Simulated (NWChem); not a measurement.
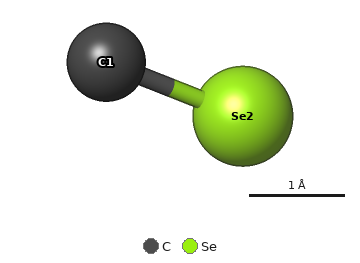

Fig. 1: The structure as given in the input (ball-and-stick view, seen at an oblique angle; atoms are numbered from 1 in the order of the input).

# Energy and gradient calculation, with input and output: CSe

System: CSe, SMILES [C][Se].
Method: HF/3-21G, RHF (NWChem 7.3.0).

The geometry comes from this level: PBE0-D4/def2-TZVP.

Output
```
Northwest Computational Chemistry Package (NWChem) 7.3.0
             --------------------------------------------------------

           Job information
           ---------------

    nwchem branch   = 7.3.0
    use scalapack   = T
    input           = calc.nw
    prefix          = calc.
    data base       = ./calc.db
    status          = startup
    nproc           =        1

           Memory information
           ------------------

    heap     =     72089600 doubles =      550.0 Mbytes
    stack    =     72089597 doubles =      550.0 Mbytes
    global   =    144179200 doubles =     1100.0 Mbytes (distinct from heap & stack)
    total    =    288358397 doubles =     2200.0 Mbytes
    verify   = yes
    hardfail = no

           Directory information
           ---------------------

  0 permanent = .
  0 scratch   = .

                                NWChem Input Module
                                -------------------

 Scaling coordinates for geometry "geometry" by  1.889725989
 (inverse scale =  0.529177249)

                             Geometry "geometry" -> ""
                             -------------------------

 Output coordinates in angstroms (scale by  1.889725989 to convert to a.u.)

  No.       Tag          Charge          X              Y              Z
 ---- ---------------- ---------- -------------- -------------- --------------
    1 C                    6.0000     0.00000000     0.00000000    -0.00852000
    2 Se                  34.0000     0.00000000     0.00000000     1.66278000

      Atomic Mass
      -----------

      C                 12.000000
      Se                78.918300

 Effective nuclear repulsion energy (a.u.)      64.5917302674

            Nuclear Dipole moment (a.u.)
            ----------------------------
        X                 Y               Z
 ---------------- ---------------- ----------------
     0.0000000000     0.0000000000   106.7381489034

            XYZ format geometry
            -------------------
     2
 geometry
 C                     0.00000000     0.00000000    -0.00852000
 Se                    0.00000000     0.00000000     1.66278000

 ==============================================================================
                                internuclear distances
 ------------------------------------------------------------------------------
       center one      |      center two      | atomic units |  angstroms
 ------------------------------------------------------------------------------
    2 Se               |   1 C                |     3.15830  |     1.67130
 ------------------------------------------------------------------------------
                         number of included internuclear distances:          1
 ==============================================================================

 Summary of "ao basis" -> "" (spherical)
 ------------------------------------------------------------------------------
       Tag                 Description            Shells   Functions and Types
 ---------------- ------------------------------  ------  ---------------------
 *                           3-21G                    on all atoms

                      Basis "ao basis" -> "ao basis" (spherical)
                      -----
  [basis functions not shown]

 Summary of "ao basis" -> "ao basis" (spherical)
 ------------------------------------------------------------------------------
       Tag                 Description            Shells   Functions and Types
 ---------------- ------------------------------  ------  ---------------------
 C                           3-21G                   5        9   3s2p
 Se                          3-21G                  10       22   5s4p1d

                                 NWChem SCF Module
                                 -----------------

  ao basis        = "ao basis"
  functions       =    31
  atoms           =     2
  closed shells   =    20
  open shells     =     0
  charge          =   0.00
  wavefunction    = RHF
  input vectors   = atomic
  output vectors  = ./calc.movecs
  use symmetry    = F
  symmetry adapt  = F

 Summary of "ao basis" -> "ao basis" (spherical)
 ------------------------------------------------------------------------------
       Tag                 Description            Shells   Functions and Types
 ---------------- ------------------------------  ------  ---------------------
 C                           3-21G                   5        9   3s2p
 Se                          3-21G                  10       22   5s4p1d

 Forming initial guess at       0.0s

      Superposition of Atomic Density Guess
      -------------------------------------

 Sum of atomic energies:       -2425.92149727

      Non-variational initial energy
      ------------------------------

 Total energy =   -2426.204195
 1-e energy   =   -3510.175084
 2-e energy   =    1019.379159
 HOMO         =      -0.271212
 LUMO         =      -0.020558

 Starting SCF solution at       0.1s

 ----------------------------------------------
         Quadratically convergent ROHF

 Convergence threshold     :          1.000E-08
 Maximum no. of iterations :           80
 Final Fock-matrix accuracy:          1.000E-10
 ----------------------------------------------

              iter       energy          gnorm     gmax       time
             ----- ------------------- --------- --------- --------
                 1    -2426.0051291892  4.23D-01  2.19D-01      0.2
                 2    -2426.0192473126  1.53D-01  6.05D-02      0.3
                 3    -2426.0231219433  9.34D-03  3.26D-03      0.6
                 4    -2426.0231393335  7.47D-05  2.85D-05      1.0
                 5    -2426.0231393342  8.24D-10  2.95D-10      1.5

       Final RHF  results
       ------------------

         Total SCF energy =  -2426.023139334224
      One-electron energy =  -3509.228369947826
      Two-electron energy =   1018.613500346182
 Nuclear repulsion energy =     64.591730267420

        Time for solution =      1.4s

             Final eigenvalues
             -----------------

              1
    1 -457.9859
    2  -60.4058
    3  -53.9086
    4  -53.9079
    5  -53.9079
    6  -11.3110
    7   -8.8990
    8   -6.6061
    9   -6.6001
   10   -6.6001
   11   -2.5767
   12   -2.5729
   13   -2.5729
   14   -2.5687
   15   -2.5687
   16   -1.0602
   17   -0.6672
   18   -0.4352
   19   -0.4227
   20   -0.4227
   21    0.0601
   22    0.0601
   23    0.2384
   24    0.6253
   25    0.6834
   26    0.6834
   27    0.7206
   28    0.9854
   29    0.9854
   30    0.9862

                       ROHF Final Molecular Orbital Analysis
                       -------------------------------------

 Vector   11  Occ=2.000000D+00  E=-2.576738D+00
              MO Center=  9.6D-18, -1.9D-18,  1.7D+00, r^2= 1.3D-01
   Bfn.  Coefficient  Atom+Function         Bfn.  Coefficient  Atom+Function
  ----- ------------  ---------------      ----- ------------  ---------------
    29      0.995658  2 Se d  0

 Vector   12  Occ=2.000000D+00  E=-2.572931D+00
              MO Center=  5.5D-16,  2.8D-16,  1.7D+00, r^2= 1.3D-01
   Bfn.  Coefficient  Atom+Function         Bfn.  Coefficient  Atom+Function
  ----- ------------  ---------------      ----- ------------  ---------------
    28      0.757443  2 Se d -1              30      0.652021  2 Se d  1

 Vector   13  Occ=2.000000D+00  E=-2.572931D+00
              MO Center= -1.7D-17,  6.0D-17,  1.7D+00, r^2= 1.3D-01
   Bfn.  Coefficient  Atom+Function         Bfn.  Coefficient  Atom+Function
  ----- ------------  ---------------      ----- ------------  ---------------
    30      0.757443  2 Se d  1              28     -0.652021  2 Se d -1

 Vector   14  Occ=2.000000D+00  E=-2.568675D+00
              MO Center= -3.3D-16, -4.4D-16,  1.7D+00, r^2= 1.2D-01
   Bfn.  Coefficient  Atom+Function         Bfn.  Coefficient  Atom+Function
  ----- ------------  ---------------      ----- ------------  ---------------
    31      0.999063  2 Se d  2

 Vector   15  Occ=2.000000D+00  E=-2.568675D+00
              MO Center= -2.2D-16,  1.7D-16,  1.7D+00, r^2= 1.2D-01
   Bfn.  Coefficient  Atom+Function         Bfn.  Coefficient  Atom+Function
  ----- ------------  ---------------      ----- ------------  ---------------
    27      0.999063  2 Se d -2

 Vector   16  Occ=2.000000D+00  E=-1.060167D+00
              MO Center=  3.7D-16, -5.6D-16,  8.8D-01, r^2= 1.0D+00
   Bfn.  Coefficient  Atom+Function         Bfn.  Coefficient  Atom+Function
  ----- ------------  ---------------      ----- ------------  ---------------
     6      0.402547  1 C  s                 19      0.357242  2 Se s
    15     -0.275126  2 Se s                 23      0.258408  2 Se s
    22     -0.166622  2 Se pz                 2      0.164125  1 C  s
     5      0.161385  1 C  pz

 Vector   17  Occ=2.000000D+00  E=-6.672207D-01
              MO Center= -1.1D-16, -3.9D-15,  1.2D+00, r^2= 2.2D+00
   Bfn.  Coefficient  Atom+Function         Bfn.  Coefficient  Atom+Function
  ----- ------------  ---------------      ----- ------------  ---------------
     6      0.632703  1 C  s                 23     -0.603912  2 Se s
    19     -0.296267  2 Se s                 15      0.263603  2 Se s
    22     -0.220843  2 Se pz                 2      0.177508  1 C  s
     1     -0.165221  1 C  s

 Vector   18  Occ=2.000000D+00  E=-4.352185D-01
              MO Center= -1.3D-15,  4.6D-16,  3.3D-01, r^2= 2.2D+00
   Bfn.  Coefficient  Atom+Function         Bfn.  Coefficient  Atom+Function
  ----- ------------  ---------------      ----- ------------  ---------------
     5      0.410997  1 C  pz                 6     -0.399398  1 C  s
     9      0.384635  1 C  pz                22     -0.374771  2 Se pz
    23     -0.285823  2 Se s                 18      0.218918  2 Se pz
    26     -0.173090  2 Se pz

 Vector   19  Occ=2.000000D+00  E=-4.227449D-01
              MO Center=  1.5D-15,  8.8D-16,  1.2D+00, r^2= 2.0D+00
   Bfn.  Coefficient  Atom+Function         Bfn.  Coefficient  Atom+Function
  ----- ------------  ---------------      ----- ------------  ---------------
    24      0.407662  2 Se px                20      0.374673  2 Se px
    16     -0.237477  2 Se px                25      0.236614  2 Se py
     7      0.222068  1 C  px                21      0.217466  2 Se py
     3      0.193642  1 C  px

 Vector   20  Occ=2.000000D+00  E=-4.227449D-01
              MO Center= -1.6D-15,  2.7D-15,  1.2D+00, r^2= 2.0D+00
   Bfn.  Coefficient  Atom+Function         Bfn.  Coefficient  Atom+Function
  ----- ------------  ---------------      ----- ------------  ---------------
    25      0.407662  2 Se py                21      0.374673  2 Se py
    17     -0.237477  2 Se py                24     -0.236614  2 Se px
     8      0.222068  1 C  py                20     -0.217466  2 Se px
     4      0.193642  1 C  py

 Vector   21  Occ=0.000000D+00  E= 6.005778D-02
              MO Center=  3.4D-16, -2.1D-17,  5.0D-01, r^2= 2.2D+00
   Bfn.  Coefficient  Atom+Function         Bfn.  Coefficient  Atom+Function
  ----- ------------  ---------------      ----- ------------  ---------------
     7      0.712786  1 C  px                24     -0.531395  2 Se px
     3      0.393639  1 C  px                20     -0.248356  2 Se px
    16      0.162823  2 Se px

 Vector   22  Occ=0.000000D+00  E= 6.005778D-02
              MO Center= -2.8D-17,  2.6D-15,  5.0D-01, r^2= 2.2D+00
   Bfn.  Coefficient  Atom+Function         Bfn.  Coefficient  Atom+Function
  ----- ------------  ---------------      ----- ------------  ---------------
     8      0.712786  1 C  py                25     -0.531395  2 Se py
     4      0.393639  1 C  py                21     -0.248356  2 Se py
    17      0.162823  2 Se py

 Vector   23  Occ=0.000000D+00  E= 2.383923D-01
              MO Center=  3.8D-16, -2.7D-15,  1.5D+00, r^2= 3.2D+00
   Bfn.  Coefficient  Atom+Function         Bfn.  Coefficient  Atom+Function
  ----- ------------  ---------------      ----- ------------  ---------------
    26      1.700713  2 Se pz                 6      1.573514  1 C  s
    23     -1.434254  2 Se s                  9      1.039771  1 C  pz
     5      0.284000  1 C  pz                15      0.163014  2 Se s

 Vector   24  Occ=0.000000D+00  E= 6.253088D-01
              MO Center=  2.8D-15, -1.2D-14,  1.6D+00, r^2= 2.3D+00
   Bfn.  Coefficient  Atom+Function         Bfn.  Coefficient  Atom+Function
  ----- ------------  ---------------      ----- ------------  ---------------
    23      2.052195  2 Se s                 19     -1.863417  2 Se s
     6     -0.445327  1 C  s                 26     -0.297180  2 Se pz
    11     -0.208870  2 Se s

 Vector   25  Occ=0.000000D+00  E= 6.833551D-01
              MO Center= -4.7D-17,  1.2D-14,  1.7D+00, r^2= 2.6D+00
   Bfn.  Coefficient  Atom+Function         Bfn.  Coefficient  Atom+Function
  ----- ------------  ---------------      ----- ------------  ---------------
    21      1.444238  2 Se py                25     -1.310658  2 Se py
    17     -0.461016  2 Se py

 Vector   26  Occ=0.000000D+00  E= 6.833551D-01
              MO Center= -2.1D-15,  4.0D-18,  1.7D+00, r^2= 2.6D+00
   Bfn.  Coefficient  Atom+Function         Bfn.  Coefficient  Atom+Function
  ----- ------------  ---------------      ----- ------------  ---------------
    20      1.444238  2 Se px                24     -1.310658  2 Se px
    16     -0.461016  2 Se px

 Vector   27  Occ=0.000000D+00  E= 7.205981D-01
              MO Center= -6.8D-17,  1.5D-16,  1.5D+00, r^2= 2.8D+00
   Bfn.  Coefficient  Atom+Function         Bfn.  Coefficient  Atom+Function
  ----- ------------  ---------------      ----- ------------  ---------------
    22      1.540102  2 Se pz                26     -1.072401  2 Se pz
     9      0.573580  1 C  pz                18     -0.481470  2 Se pz
    23     -0.289711  2 Se s

 Vector   28  Occ=0.000000D+00  E= 9.854151D-01
              MO Center=  4.3D-14,  1.8D-16, -2.9D-03, r^2= 1.5D+00
   Bfn.  Coefficient  Atom+Function         Bfn.  Coefficient  Atom+Function
  ----- ------------  ---------------      ----- ------------  ---------------
     3      1.096662  1 C  px                 7     -1.072898  1 C  px
    24      0.394579  2 Se px                20     -0.155641  2 Se px

 Vector   29  Occ=0.000000D+00  E= 9.854151D-01
              MO Center= -4.7D-16,  1.1D-13, -2.9D-03, r^2= 1.5D+00
   Bfn.  Coefficient  Atom+Function         Bfn.  Coefficient  Atom+Function
  ----- ------------  ---------------      ----- ------------  ---------------
     4      1.096662  1 C  py                 8     -1.072898  1 C  py
    25      0.394579  2 Se py                21     -0.155641  2 Se py

 Vector   30  Occ=0.000000D+00  E= 9.861843D-01
              MO Center= -4.2D-14, -1.1D-13, -4.4D-01, r^2= 1.4D+00
   Bfn.  Coefficient  Atom+Function         Bfn.  Coefficient  Atom+Function
  ----- ------------  ---------------      ----- ------------  ---------------
     9      1.384824  1 C  pz                 5     -1.070650  1 C  pz
    23     -0.616617  2 Se s                 26      0.503790  2 Se pz
     6      0.370063  1 C  s                  2      0.172897  1 C  s

 center of mass
 --------------
 x =   0.00000000 y =   0.00000000 z =   2.72534533

 moments of inertia (a.u.)
 ------------------
         103.899667741217           0.000000000000           0.000000000000
           0.000000000000         103.899667741217           0.000000000000
           0.000000000000           0.000000000000           0.000000000000

  Mulliken analysis of the total density
  --------------------------------------

    Atom       Charge   Shell Charges
 -----------   ------   -------------------------------------------------------
    1 C    6     6.33   1.99  0.47  1.07  1.50  1.29
    2 Se  34    33.67   2.00  2.00  5.99  2.00  5.96  0.84  2.02  1.04  1.82  9.99

       Multipole analysis of the density wrt the origin
       ------------------------------------------------

     L   x y z        total         open         nuclear
     -   - - -        -----         ----         -------
     0   0 0 0     -0.000000      0.000000     40.000000

     1   1 0 0      0.000000      0.000000      0.000000
     1   0 1 0      0.000000      0.000000      0.000000
     1   0 0 1      0.592615      0.000000    106.738149

     2   2 0 0    -17.678279      0.000000      0.000000
     2   1 1 0     -0.000000      0.000000      0.000000
     2   1 0 1      0.000000      0.000000      0.000000
     2   0 2 0    -17.678279      0.000000      0.000000
     2   0 1 1      0.000000      0.000000      0.000000
     2   0 0 2    -17.627199      0.000000    335.697560

                              NWChem Gradients Module
                              -----------------------

  wavefunction    =   RHF

                         RHF ENERGY GRADIENTS

    atom               coordinates                        gradient
                 x          y          z           x          y          z
   1 C       0.000000   0.000000  -0.016100    0.000000   0.000000   0.022238
   2 Se      0.000000   0.000000   3.142199   -0.000000  -0.000000  -0.022238

                 ----------------------------------------
                 |  Time  |  1-e(secs)   |  2-e(secs)   |
                 ----------------------------------------
                 |  CPU   |       0.00   |       0.30   |
                 ----------------------------------------
                 |  WALL  |       0.00   |       0.30   |
                 ----------------------------------------

 Task  times  cpu:        1.8s     wall:        1.8s
 Total times  cpu:        1.8s     wall:        1.8s
```

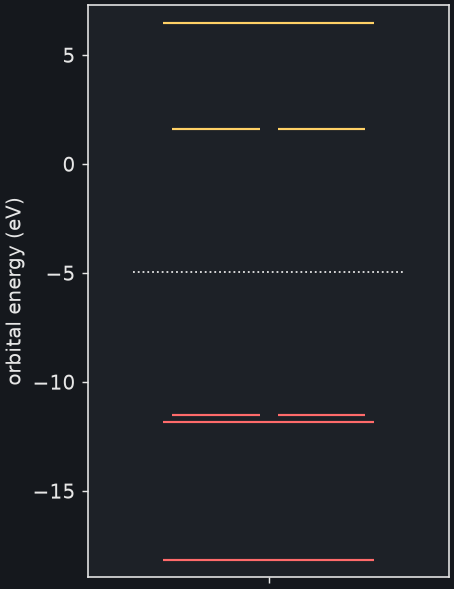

Fig. 2: Orbital energies near the frontier; the dotted line parts filled from empty levels, and levels within 0.02 eV of each other stand side by side. Highest filled −11.50 eV, lowest empty 1.63 eV, 13.13 eV apart.

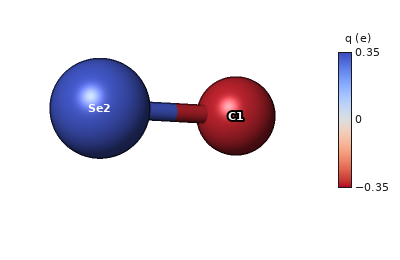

Fig. 3: Mulliken charges, as the colour of each atom (ball-and-stick view, seen at a tilt; atoms are numbered from 1 in the order of the input; Mulliken charges depend strongly on the basis). By element: C −0.33 and Se +0.33 e.

The run was set up as follows.

Input
```
start calc
memory total 2200 mb

geometry noautosym nocenter noautoz
  C     0.000000    0.000000   -0.008520
  Se    0.000000    0.000000    1.662780
end

basis spherical bse
  * library 3-21G
end

scf
  nopen 0
  rhf
  thresh 1e-08
  maxiter 80
end

task scf gradient
```

Launch command:
```bash
nwchem calc.nw > calc.out
```

Key numbers

```json
{"quantity": "outcome", "value": "converged"}
{"quantity": "total energy", "value": "−2426.023139 hartree"}
{"quantity": "basis functions", "value": "31"}
{"quantity": "largest force", "value": "1.144 eV/Å"}
{"quantity": "HOMO", "value": "−11.50 eV"}
{"quantity": "LUMO", "value": "1.63 eV"}
{"quantity": "dipole moment", "value": "1.51 D"}
{"quantity": "hardware", "value": "1 thread of Intel Xeon @ 2.50GHz (Skylake/Cascade Lake), 12 GiB of memory available, shared host"}
{"quantity": "wall time", "value": "2.4 s"}
{"quantity": "peak memory", "value": "0.1 GiB"}
```
